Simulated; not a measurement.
**CH5AlO2 (SMILES C[Al](O)O): methods side by side**

CH5AlO2 has 9 atoms, charge 0, and is taken as a singlet. SMILES: `C[Al](O)O`. Geometry: relaxed at PBE0-D4/def2-TZVP. This is one conformer, not always the lowest.

Each level gives the vertical ionisation energy (to the doublet cation) (eV). The values are calculated.

```json
{"level": "SVWN5/def2-SVP", "kind": "LDA", "program": "unnamed code", "value (eV)": "10.36", "less CCSD(T)/def2-SVP": "-0.52", "CPU time (all runs)": "13 s"}
{"level": "BLYP/def2-SVP", "kind": "GGA", "program": "unnamed code", "value (eV)": "10.01", "less CCSD(T)/def2-SVP": "-0.87", "CPU time (all runs)": "18 s"}
{"level": "PBE/def2-SVP", "kind": "GGA", "program": "unnamed code", "value (eV)": "10.17", "less CCSD(T)/def2-SVP": "-0.71", "CPU time (all runs)": "20 s"}
{"level": "r2SCAN0/def2-SVP", "kind": "hybrid meta-GGA", "program": "unnamed code", "value (eV)": "10.89", "less CCSD(T)/def2-SVP": "+0.01", "CPU time (all runs)": "55 s"}
{"level": "wB97M-V/def2-SVP", "kind": "range-separated hybrid", "program": "unnamed code", "value (eV)": "11.10", "less CCSD(T)/def2-SVP": "+0.22", "CPU time (all runs)": "3.3 min"}
{"level": "PBE-QIDH/def2-SVP", "kind": "double hybrid", "program": "unnamed code", "value (eV)": "11.08", "less CCSD(T)/def2-SVP": "+0.20", "CPU time (all runs)": "31 s"}
{"level": "BCCD(T)/def2-SVP", "kind": "coupled cluster or CI", "program": "unnamed code", "value (eV)": "10.88", "less CCSD(T)/def2-SVP": "0.00", "CPU time (all runs)": "82 s"}
{"level": "CCSD(T)/def2-SVP", "kind": "coupled cluster or CI", "program": "unnamed code", "value (eV)": "10.88", "less CCSD(T)/def2-SVP": "0.00", "CPU time (all runs)": "66 s"}
```

Differences are taken from CCSD(T)/def2-SVP for orientation; it has basis-set and higher-order errors of its own. The values span 10.01 to 11.10 eV. CPU times are rough (shared hosts): they show what a rung costs within a factor of a few.

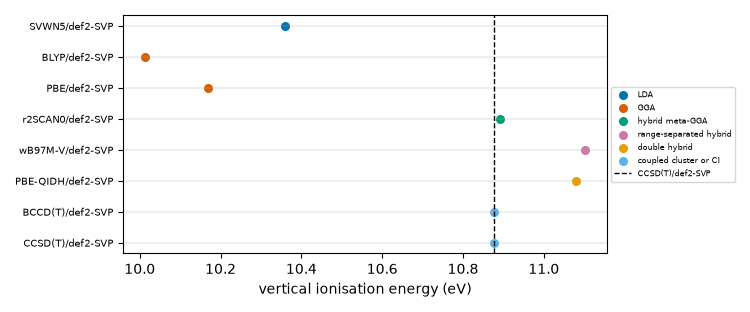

The values of the table, level by level.

Hardware used for the timed runs behind this: one thread of AMD EPYC 9R14 (Zen 4). The machines were shared, and the program was a development build.
